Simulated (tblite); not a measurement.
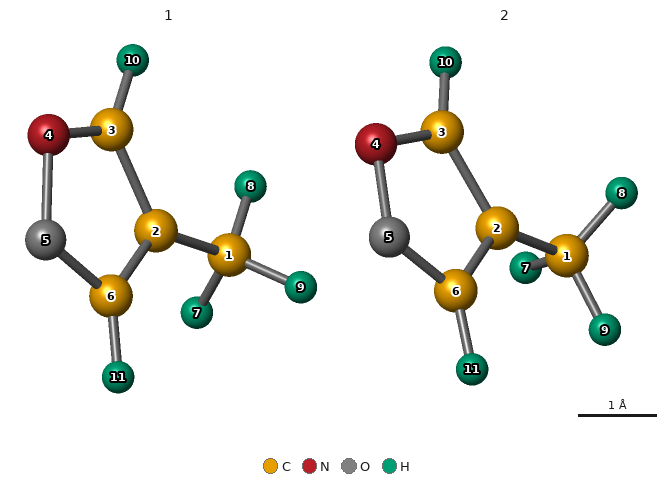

Two geometries of C4H5NO (charge +1, multiplicity 2), drawn at one scale. One is the start of a relaxation, the other its converged end. The picture is a ball-and-stick view, seen from a free direction.

All numbers below come from GFN2-xTB geometry optimisation, gas phase (tblite 0.8.0). 

Q: Which of the two is the end point?

A: Structure 2 is the relaxed one. Over 68 geometry steps the energy falls by 7.84 kcal/mol. The atom that moves furthest after the best rigid fit is H9 (0.71 Å). By element the largest moves are H 0.71 Å, N 0.22 Å, C 0.18 Å, O 0.11 Å. Among the contacts that change: O5–C6 1.383 → 1.301 Å, N4–O5 1.426 → 1.346 Å, C3–H10 1.099 → 1.074 Å, C2–C3 1.461 → 1.444 Å. Bond angles that change, for instance: C2–C3–H10 120.9° → 128.8°, H8–C1–H9 107.4° → 113.1°, N4–C3–H10 127.5° → 122.2°. Groups turn about C1–C2 by about 45°.

The GFN2-xTB geometry optimisation behind this (11 atoms in its input) took 0.82 s on one thread of Intel Xeon at 2.5 GHz, with a peak memory of 0.18 GiB. The host was shared with other jobs.
